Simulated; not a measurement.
# Electron bands of WSi₂P₄ bilayer

WSi₂P₄ bilayer, a = 3.440 Å in the plane. The bands below were taken from an r²SCAN calculation by the program (a plane-wave cutoff of 500 eV and 18 × 18 × 1 k-points). Zero is the top of the valence band.

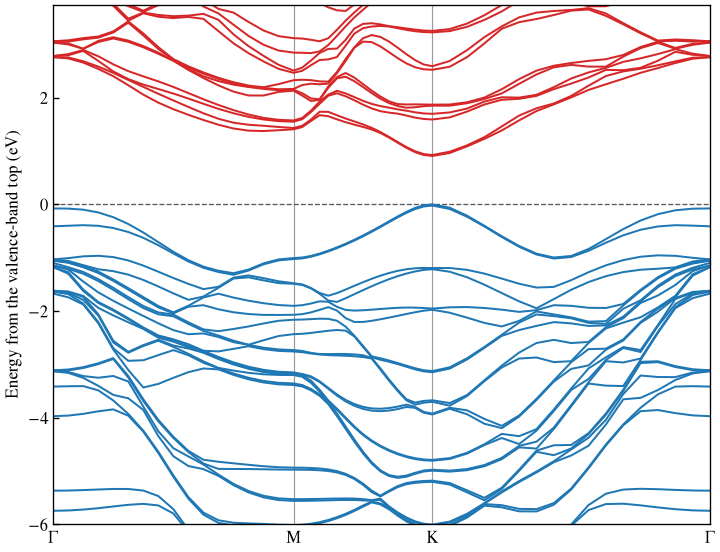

**Where on the path is the highest filled state?** At K.

**Where does the lowest empty state lie?** At K.

**Is the gap on this path direct, and how large is it?** Direct, 0.91 eV.

Spin–orbit coupling is left out.

Cost of the run (SCF, bands and DOS, r2SCAN-D4, Si2P4W, 14 atoms, k-mesh 18×18×1, cutoff 500 eV): 2.2 min of wall time on 4 threads of Arm Neoverse V2, shared host.
